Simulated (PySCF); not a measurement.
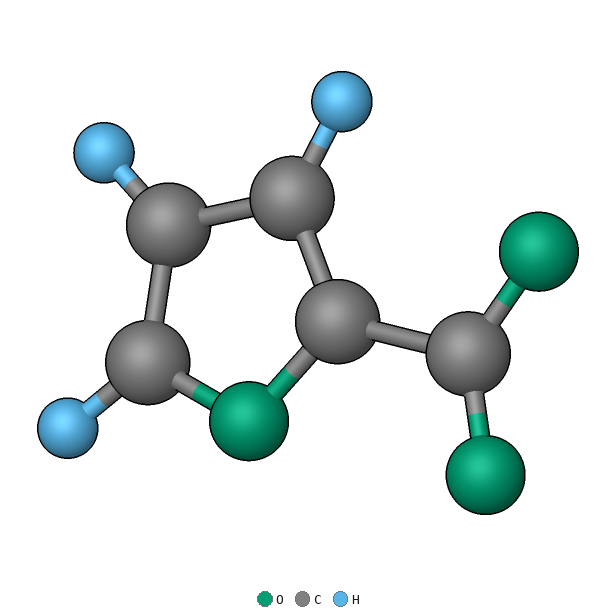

Charge −1, singlet. The computed structure is the end point of a GFN2-xTB optimisation. No frequency run is at hand to confirm it as a minimum. Properties computed with CAM-B3LYP/def2-SVPD, gas phase (PySCF 2.14.0).

Question: What is the mean static polarisability?

Answer: 74.0 bohr³.

Question: Estimate the HOMO energy (Kohn–Sham orbital).

Answer: −3.42 eV.

Timing: the TDDFT CAM-B3LYP/def2-SVPD run behind this (11 atoms in its input) took 33 s of wall time on one thread (processor not recorded).
